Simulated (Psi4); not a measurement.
**HS (SMILES [SH]), step by step**

We compute a structure relaxation (UB97-3c/def2-mTZVP), then vibrational wavenumbers, then the energy (UCCSD(T)/def2-TZVP) of HS. 

The results are computed with Psi4 1.11.

## (1) Starting point

The species is HS (2 atoms), meant as a doublet with charge 0. SMILES: `[SH]`. Geometry: relaxed at PBE0-D4/def2-TZVP. The run starts from this shape.

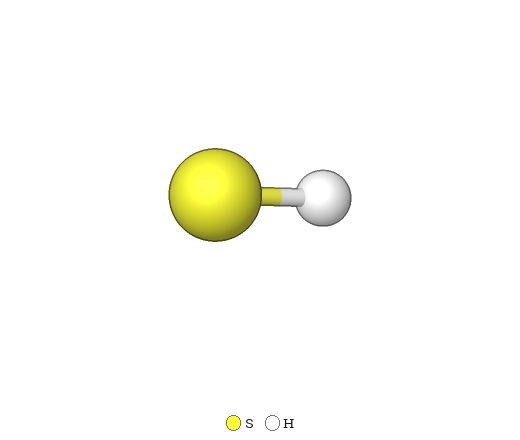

The structure, seen from a chosen angle (sulfur yellow, hydrogen white).

## (2) A structure relaxation at UB97-3c/def2-mTZVP (density fitting) (run 1)

File job.inp:

```
memory 1600 MB

molecule molecule1 {
  0 2
  S      1.08576104    -0.35490946     0.55833848
  H     -1.08576104     0.35490946    -0.55833848
  units au
  symmetry c1
}

set globals {
  reference    uks
  geom_maxiter 60
}

E, wfn = opt('b97-3c', return_wfn=True)
```

The run is started by

```bash
$ psi4 -i job.inp -o job.out -n 1
```

job.out:

```text
Psi4 1.11 release

gradient() will perform analytic gradient computation.

   => Loading Basis Set <=

    Name: DEF2-MTZVP
    Role: ORBITAL
    Keyword: BASIS

   => B973C: Empirical Dispersion <=

        s6 =       1.000000
        s8 =       1.500000
        a1 =       0.370000
        a2 =       4.100000
        s9 =       1.000000

         ---------------------------------------------------------
                                   SCF
                              UKS Reference
                        1 Threads,   1525 MiB Core
         ---------------------------------------------------------

  ==> Geometry <==

    Molecular point group: c1
    Full point group: C_inf_v

    Geometry (in Bohr), charge = 0, multiplicity = 2:

       Center              X                  Y                   Z               Mass
    ------------   -----------------  -----------------  -----------------  -----------------
         S           -0.000000000000     0.000000000000     0.077707762083    31.972071174400
         H            0.000000000000    -0.000000000000    -2.465187925143     1.007825032230

  Running in c1 symmetry.

  Rotational constants: A = ************  B =      9.52863  C =      9.52863 [cm^-1]
  Rotational constants: A = ************  B = 285661.17329  C = 285661.17329 [MHz]
  Nuclear repulsion =    6.292039457369341

  Charge       = 0
  Multiplicity = 2
  Electrons    = 17
  Nalpha       = 9
  Nbeta        = 8

  ==> Algorithm <==

  SCF Algorithm Type is DF.
  DIIS enabled.
  MOM disabled.
  Fractional occupation disabled.
  Guess Type is SAD.
  Energy threshold   = 1.00e-08
  Density threshold  = 1.00e-08
  Integral threshold = 1.00e-12

  ==> Primary Basis <==

  Basis Set: DEF2-MTZVP
    Blend: DEF2-MTZVP
    Number of shells: 13
    Number of basis functions: 25
    Number of Cartesian functions: 26
    Spherical Harmonics?: true
    Max angular momentum: 2

  ==> DFT Potential <==

   => LibXC <=

    Version 7.1.2

   => Composite Functional: B973C <=

    Deriv               =              1
    GGA                 =           TRUE
    Meta                =          FALSE

    Exchange Hybrid     =          FALSE
    MP2 Hybrid          =          FALSE

   => Exchange-Correlation Functionals <=

   => LibXC Density Thresholds  <==

    XC_GGA_XC_B97_3C:  1.00E-14

   => Molecular Quadrature <=

    Radial Scheme          =       TREUTLER
    Pruning Scheme         =           NONE
    Nuclear Scheme         =       TREUTLER

    Blocking Scheme        =         OCTREE
    BS radius alpha        =              1
    Pruning alpha          =              1
    Radial Points          =             75
    Spherical Points       =            302
    Total Points           =          42865
    Total Blocks           =            378
    Max Points             =            255
    Max Functions          =             25
    Weights Tolerance      =       1.00E-15

   => Loading Basis Set <=

    Name: (DEF2-MTZVP AUX)
    Role: JKFIT
    Keyword: DF_BASIS_SCF

  ==> Integral Setup <==

  DFHelper Memory: AOs need 0.001 GiB; user supplied 1.089 GiB.
  SCF_SUBTYPE=INCORE selected. In-core MEM_DF algorithm will be used.
  Using in-core AOs.

  ==> MemDFJK: Density-Fitted J/K Matrices <==

    J tasked:                   Yes
    K tasked:                    No
    wK tasked:                   No
    Memory [MiB]:              1115
    Algorithm:                 Core
    Schwarz Cutoff:           1E-12
    Mask sparsity (%):       0.0000
    Fitting Condition:        1E-10

   => Auxiliary Basis Set <=

  Basis Set: (DEF2-MTZVP AUX)
    Blend: DEF2-UNIVERSAL-JKFIT
    Number of shells: 44
    Number of basis functions: 146
    Number of Cartesian functions: 175
    Spherical Harmonics?: true
    Max angular momentum: 4

  Cached 100.0% of DFT collocation blocks in 0.029 [GiB].

  Minimum eigenvalue in the overlap matrix is 3.1044117634E-02.
  Reciprocal condition number of the overlap matrix is 8.2939920611E-03.
    Using symmetric orthogonalization.

  ==> Pre-Iterations <==

  SCF Guess: Superposition of Atomic Densities via on-the-fly atomic UHF (no occupation information).

   -------------------------
    Irrep   Nso     Nmo
   -------------------------
     A         25      25
   -------------------------
    Total      25      25
   -------------------------

  ==> Iterations <==

                           Total Energy        Delta E     RMS |[F,P]|

[... 1 line left out ...]
   @DF-UKS iter   1:  -398.64044921159689   -1.68912e-01   1.22718e-02 DIIS/ADIIS
[... 1 line left out ...]
   @DF-UKS iter   3:  -398.67805700284521   -4.28244e-02   1.70696e-03 DIIS/ADIIS
[... 1 line left out ...]
   @DF-UKS iter   5:  -398.67982588604957   -1.52372e-04   4.15612e-04 DIIS/ADIIS
[... 1 line left out ...]
   @DF-UKS iter   7:  -398.67991029409808   -2.75471e-07   3.66939e-06 DIIS
[... 1 line left out ...]
   @DF-UKS iter   9:  -398.67991030177876   -3.17527e-10   7.59408e-08 DIIS
[... 1 line left out ...]
   @DF-UKS iter  11:  -398.67991030178757   -1.70530e-12   5.69123e-08 DIIS
[... 1 line left out ...]
   @DF-UKS iter  13:  -398.67991030179309   -1.42109e-12   6.50372e-08 DIIS
[... 1 line left out ...]
   @DF-UKS iter  15:  -398.67991030181543   -1.80762e-11   6.49098e-08 DIIS
[... 1 line left out ...]
   @DF-UKS iter  17:  -398.67991030213710   -9.97034e-11   6.30151e-08 DIIS
[... 1 line left out ...]
   @DF-UKS iter  19:  -398.67991030436792   -2.25083e-09   1.53183e-06 DIIS
[... 1 line left out ...]
   @DF-UKS iter  21:  -398.67991028513666    1.54805e-08   5.49930e-06 DIIS
[... 1 line left out ...]
   @DF-UKS iter  23:  -398.67991030615769   -4.95436e-09   1.88231e-07 DIIS
[... 1 line left out ...]
   @DF-UKS iter  25:  -398.67991030630628   -6.32838e-10   2.88159e-07 DIIS
[... 1 line left out ...]
   @DF-UKS iter  27:  -398.67991030636637   -1.13687e-12   2.13581e-08 DIIS
[... 1 line left out ...]
  Energy and wave function converged.
[... 9 lines left out ...]
   @S^2 Expected:                7.500000000E-01
[... 1 line left out ...]
   @S   Expected:                5.000000000E-01
[... 35 lines left out ...]
    Final Occupation by Irrep:
[... 10 lines left out ...]
    Nuclear Repulsion Energy =              6.2920394573693414
[... 1 line left out ...]
    Two-Electron Energy =                 183.9186153911909400
[... 1 line left out ...]
    Empirical Dispersion Energy =          -0.0028215022614254
[... 1 line left out ...]
    Total Energy =                       -398.6799103063667076
[... 24 lines left out ...]
 Dipole Y            :          0.0000000           -0.0000000            0.0000000
[... 92 lines left out ...]
    Weights Tolerance      =       1.00E-15
[... 35 lines left out ...]
	Measures of convergence in internal coordinates in au.
[... 6 lines left out ...]
	  Convergence Criteria     1.00e-06 *    3.00e-04 *             o    1.20e-03 *             o~
[... 185 lines left out ...]
                           Total Energy        Delta E     RMS |[F,P]|
[... 2 lines left out ...]
   @DF-UKS iter   1:  -398.67993994696218   -2.41471e-03   9.72713e-05 DIIS
[... 1 line left out ...]
   @DF-UKS iter   3:  -398.67994446235571   -4.55613e-06   9.33907e-06 DIIS
[... 1 line left out ...]
   @DF-UKS iter   5:  -398.67994449367103   -2.76657e-10   1.04106e-07 DIIS
[... 1 line left out ...]
   @DF-UKS iter   7:  -398.67994449368047   -6.82121e-13   5.82263e-09 DIIS
[... 9 lines left out ...]
   @Spin Contamination Metric:   4.347787317E-03
[... 1 line left out ...]
   @S^2 Observed:                7.543477873E-01
[... 1 line left out ...]
   @S   Observed:                5.000000000E-01
[... 25 lines left out ...]
    Beta Virtual:

       9A     -0.212760    10A     -0.000498    11A      0.165634
      12A      0.260581    13A      0.269297    14A      0.276416
      15A      0.516388    16A      0.604618    17A      0.617738
      18A      0.645179    19A      0.658412    20A      0.831612
      21A      1.768725    22A      1.777791    23A      1.779658
      24A      2.167147    25A     17.557031

    Final Occupation by Irrep:
              A
    DOCC [     8 ]
    SOCC [     1 ]
    NA   [     9 ]
    NB   [     8 ]

  @DF-UKS Final Energy:  -398.67994449368047

   => Energetics <=

    Nuclear Repulsion Energy =              6.2521540337482957
    One-Electron Energy =                -562.8560996479867526
    Two-Electron Energy =                 183.8768608054282936
    DFT Exchange-Correlation Energy =     -25.9500988288045171
    Empirical Dispersion Energy =          -0.0027608560657659
    VV10 Nonlocal Energy =                  0.0000000000000000
    Total Energy =                       -398.6799444936804662

  UHF NO Occupations:
  HONO-2 :    7  A 1.9996428
  HONO-1 :    8  A 1.9985134
  HONO-0 :    9  A 1.0000000
  LUNO+0 :   10  A 0.0014866
  LUNO+1 :   11  A 0.0003572
  LUNO+2 :   12  A 0.0003307
  LUNO+3 :   13  A 0.0000004

Computation Completed

Properties will be evaluated at   0.000000,   0.000000,   0.000000 [a0]

Properties computed using the SCF density matrix

 Multipole Moments:

 ------------------------------------------------------------------------------------
     Multipole            Electronic (a.u.)      Nuclear  (a.u.)        Total (a.u.)
 ------------------------------------------------------------------------------------

 L = 1.  Multiply by 2.5417464519 to convert [e a0] to [Debye]
 Dipole X            :          0.0000000            0.0000000            0.0000000
 Dipole Y            :          0.0000000           -0.0000000            0.0000000
 Dipole Z            :          0.8071368           -1.2296586           -0.4225218
 Magnitude           :                                                    0.4225218

 ------------------------------------------------------------------------------------

	total time  =          1 seconds =       0.02 minutes

         ------------------------------------------------------------
                                   SCF GRAD
         ------------------------------------------------------------

  ==> Geometry <==

    Molecular point group: c1
    Full point group: C_inf_v

    Geometry (in Bohr), charge = 0, multiplicity = 2:

       Center              X                  Y                   Z               Mass
    ------------   -----------------  -----------------  -----------------  -----------------
         S           -0.000000000000     0.000000000000     0.078203496352    31.972071174400
         H            0.000000000000    -0.000000000000    -2.480914515398     1.007825032230

  Nuclear repulsion =    6.252154033748296

  ==> Basis Set <==

  Basis Set: DEF2-MTZVP
    Blend: DEF2-MTZVP
    Number of shells: 13
    Number of basis functions: 25
    Number of Cartesian functions: 26
    Spherical Harmonics?: true
    Max angular momentum: 2

  ==> DFJKGrad: Density-Fitted SCF Gradients <==

    Gradient:                    1
    J tasked:                  Yes
    K tasked:                   No
    wK tasked:                  No
    Integrals threads:           1
    Memory [MiB]:             1144
    Schwarz Cutoff:          1E-12
    Fitting Condition:       1E-10

   => Auxiliary Basis Set <=

  Basis Set: (DEF2-MTZVP AUX)
    Blend: DEF2-UNIVERSAL-JKFIT
    Number of shells: 44
    Number of basis functions: 146
    Number of Cartesian functions: 175
    Spherical Harmonics?: true
    Max angular momentum: 4

  ==> DFT Potential <==

   => LibXC <=

    Version 7.1.2

   => Composite Functional: B973C <=

    Deriv               =              1
    GGA                 =           TRUE
    Meta                =          FALSE

    Exchange Hybrid     =          FALSE
    MP2 Hybrid          =          FALSE

   => Exchange-Correlation Functionals <=

   => LibXC Density Thresholds  <==

    XC_GGA_XC_B97_3C:  1.00E-14

   => Molecular Quadrature <=

    Radial Scheme          =       TREUTLER
    Pruning Scheme         =           NONE
    Nuclear Scheme         =       TREUTLER

    Blocking Scheme        =         OCTREE
    BS radius alpha        =              1
    Pruning alpha          =              1
    Radial Points          =             75
    Spherical Points       =            302
    Total Points           =          42865
    Total Blocks           =            379
    Max Points             =            255
    Max Functions          =             25
    Weights Tolerance      =       1.00E-15

  -Total Gradient:
     Atom            X                  Y                   Z
    ------   -----------------  -----------------  -----------------
       1        0.000000000000     0.000000000000    -0.000077332050
       2        0.000000000000    -0.000000000000     0.000048601165

	total time  =          0 seconds =       0.00 minutes

    			-----------------------------------------

    			 OPTKING 3.0: for geometry optimizations

    			        with contributions from

    			-----------------------------------------

	                            ===> Fragment 1 <==

	 Z (Atomic Numbers)          Masses                          Geom
	      16.000000            31.972071         -0.00000000  0.00000000  0.07820350
	       1.000000             1.007825          0.00000000 -0.00000000 -2.48091452

	 - Coordinate -           - BOHR/RAD -       - ANG/DEG -
	 R(1,2)           =         2.559118           1.354227

	        --- Internal Coordinate Step in ANG or DEG, aJ/ANG or AJ/DEG ---
	-------------------------------------------------------------------------------
	           Coordinate      Previous         Force          Change          New
	           ----------      --------        ------          ------        ------
	               R(1,2)       1.35423        0.00052        0.00013       1.35436
	-------------------------------------------------------------------------------

	                                 ==> Convergence Check <==

	Measures of convergence in internal coordinates in au.

	Criteria marked as inactive (o), active & met (*), and active & unmet ( ).

	----------------------------------------------------------------------------------------------
	   Step    Total Energy     Delta E     Max Force     RMS Force      Max Disp      RMS Disp
	----------------------------------------------------------------------------------------------
	  Convergence Criteria     1.00e-06 *    3.00e-04 *             o    1.20e-03 *             o
	----------------------------------------------------------------------------------------------
	     2    -398.67994449   -3.42e-05      6.30e-05 *    6.30e-05 o    2.46e-04 *    2.46e-04 o  ~
	----------------------------------------------------------------------------------------------

Next Geometry in Ang
	Fragment 1 (Ang)

	    S  -0.0000000000   0.0000000000   0.0414486009
	    H   0.0000000000  -0.0000000000  -1.3129085161

    Final optimized geometry and variables:
    Molecular point group: c1
    Full point group: C_inf_v

    Geometry (in Bohr), charge = 0, multiplicity = 2:

    S           -0.000000000000     0.000000000000     0.078203496352
    H            0.000000000000    -0.000000000000    -2.480914515398

    Psi4 run time: 0:00:06.05
```

On the terminal:

```text
Optimizer: Optimization complete!
```

Wall time 7.5 s (1 thread of Intel Xeon at 2.60GHz (Ice Lake), shared host); peak memory 0.26 GiB.

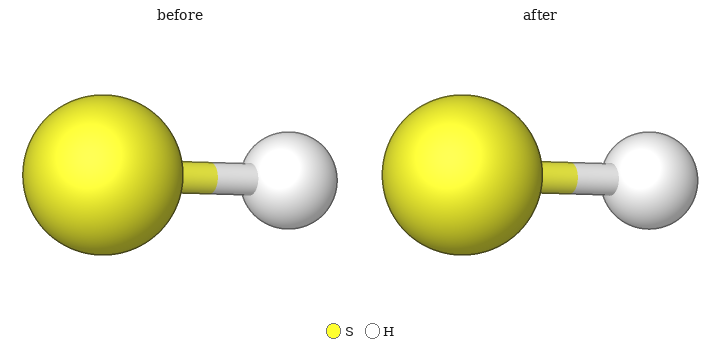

Before and after, at one scale.

After the run. Bond lengths: S1–H2 1.354 Å.

(Continued in part 2 of 2.)
